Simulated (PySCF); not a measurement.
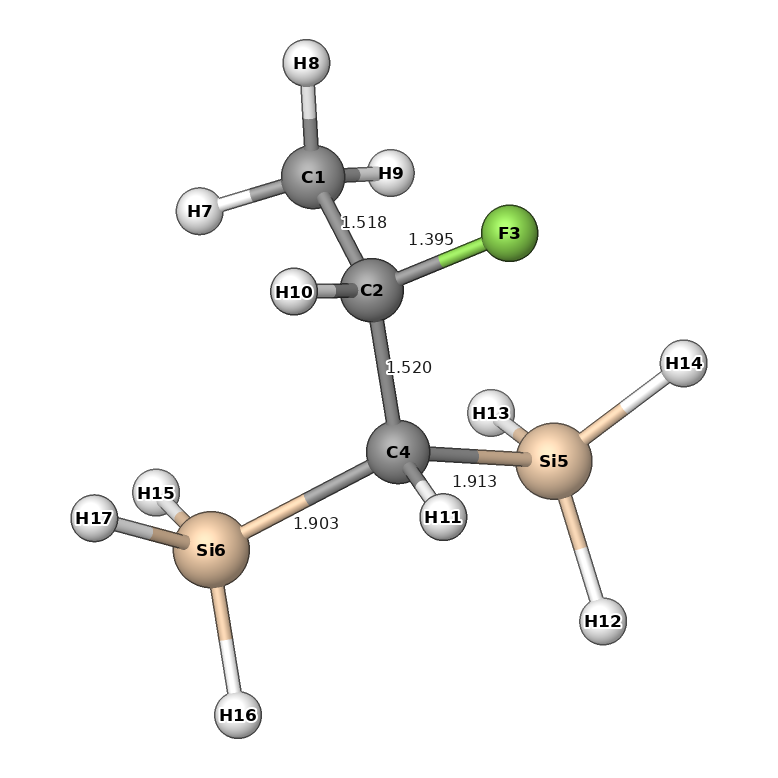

Bond lengths are marked in Å; every bond is drawn as one stick. The computed structure is the end point of a GFN2-xTB optimisation. No frequency run is at hand to confirm it as a minimum.

Assign a bond order to each marked bond.

Answer. C1–C2 single; C2–F3 single; C2–C4 single; C4–Si5 single; C4–Si6 single.

Give the structure as SMILES.

Answer. C[C@H](F)C([SiH3])[SiH3]

The TDDFT B3LYP/def2-SVPD run behind this (17 atoms in its input) took 41 s of wall time on one thread (processor not recorded).
